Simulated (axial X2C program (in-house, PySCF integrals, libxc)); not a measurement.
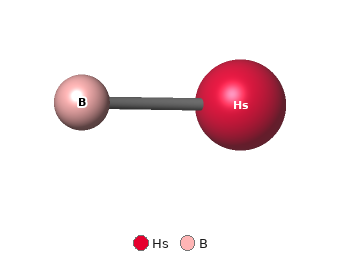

Figure 1. The molecule at the reference distance of 1.894 Å.

Relativistic diatomic calculation for HsB⁺

System: HsB⁺, single determinant with Ω = 2 (not the lowest found). The distance is the PBE0 minimum at charge 1.
Method: expectation values, HF and Kohn-Sham, two-component X2C with atomic mean-field Coulomb and Gaunt terms, Hs dyall-cv3z, B dyall-v3z (cores contracted) (axial X2C program (in-house, PySCF integrals, libxc)).

### The input
```
{"zs": [108, 5], "q": 1, "bas": ["dyall-cv3z", "dyall-v3z"], "r0": 2.19, "levels": ["PBE0", "HF", "r2SCAN", "PBE", "TPSSh"], "nst": 3}
```

The line is the task of a batch: nuclear charges, charge, bases, the levels to run, a first guess of the distance and further settings. This report covers the levels named above. The log is that of the reference distance, started from orbitals converged before.

Hardware: 1 thread of Arm Neoverse V2, 24 GiB of memory available, shared host.

The run was one of a batch that the task file lists, launched with:
```bash
python <driver script> task.json out
```

### The program's output
```
two-component X2C + atomic mean field  PBE0
basis functions 263  fitting functions 1206  grid points 5078
iter        total energy     max residual
   1     -42800.847026606     1.08e-05
   2     -42800.847026607     1.56e-05
   3     -42800.847026610     3.85e-06
converged
one-electron -57865.79279619  Coulomb 15640.84250626  exact exchange -164.61968228  xc functional -507.57189581  nuclear repulsion 150.87417840  atomic mean-field constant -54.57933700
```

### Expectation values by level of theory

| quantity | PBE0 | HF | r2SCAN | PBE | TPSSh |
| --- | --- | --- | --- | --- | --- |
| effective field for an electron dipole moment (GV/cm) | −349 | −489 | −373 | −335 | −340 |
| field gradient at the first nucleus (a.u.) | −7.23 | −6.21 | −8.51 | −7.85 | −7.73 |
| field gradient at the second nucleus (a.u.) | −0.187 | −0.234 | −0.183 | −0.149 | −0.172 |
| A∥/gI, first nucleus (MHz) | 16100 | 17700 | 16600 | 15300 | 16100 |
| A∥/gI, second nucleus (MHz) | 136 | 115 | 143 | 144 | 139 |

Each column comes from one determinant with 4 or more unpaired spinors, which can mix states, in a basis with contracted cores. The spread over the levels shows only part of the uncertainty.

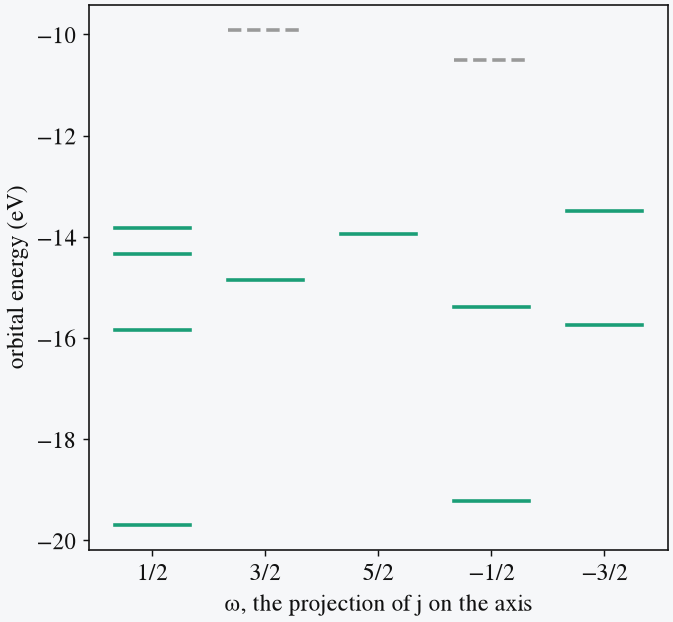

Figure 2. Orbital energies (PBE0) near the frontier at 1.89 Å, filled (solid) and empty (dashed). The highest filled spinor (−3/2; 70 % Hs d, 25 % B p) lies at −13.50 eV, the lowest empty one (−1/2; 43 % Hs s, 30 % Hs d) at −10.50 eV.

### Results in brief

- outcome: converged
- wall time: 6.6 s
- peak memory: 0.5 GiB
